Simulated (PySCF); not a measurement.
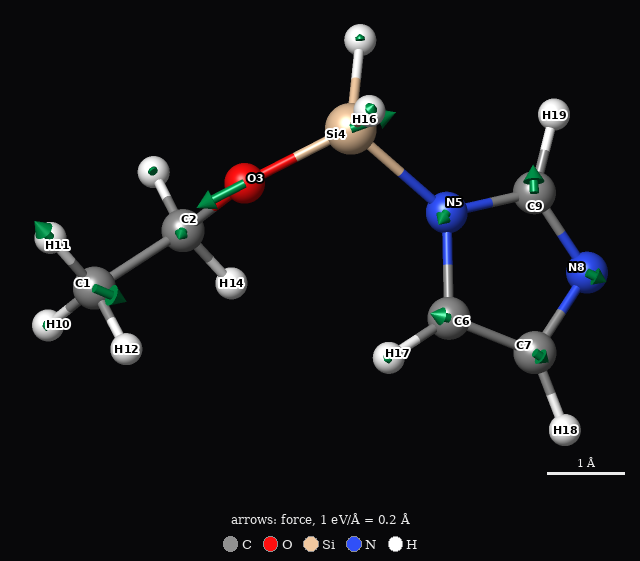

Starting geometry of C$_{5}$H$_{10}$N$_{2}$OSi with the computed forces as green arrows. A ball-and-stick model, seen face on.

The start comes from GFN2-xTB. Its atoms were then displaced at random by about 0.01 Å.

All numbers below come from PBE0-D3(BJ)/def2-SVP geometry optimisation, gas phase (PySCF 2.14.0, density-fitted response routines). 

> What follows when this structure is relaxed?

It isn't relaxed: the largest force vector, on the O atom, is 3.54 eV/Å. The final displacements have little in common with the starting forces (cosine between the two patterns 0.00). Over 12 geometry steps the energy falls by 0.383 eV. The largest moves after the best rigid fit, 1.19 Å, are those of H atoms. By element the largest moves are H 1.19 Å, C 0.68 Å, N 0.63 Å, Si 0.31 Å, O 0.24 Å. Among the contacts that change: O–Si 1.557 → 1.649 Å, C–H 1.052 → 1.100 Å, C–C 1.539 → 1.509 Å, C–C 1.344 → 1.371 Å. Bond angles that change, for instance: C–O–Si 133.8° → 124.9°, O–Si–H 101.5° → 106.2°, Si–N–C 130.8° → 127.2°. Among other motions, torsion angles change about N–Si by about 35°.

Cost: the PBE0-D3(BJ)/def2-SVP geometry optimisation behind this (19 atoms in its input) took 7.2 min of wall time on one thread of AMD EPYC, with a peak memory of 0.77 GiB. The host was shared, so the time is rough.
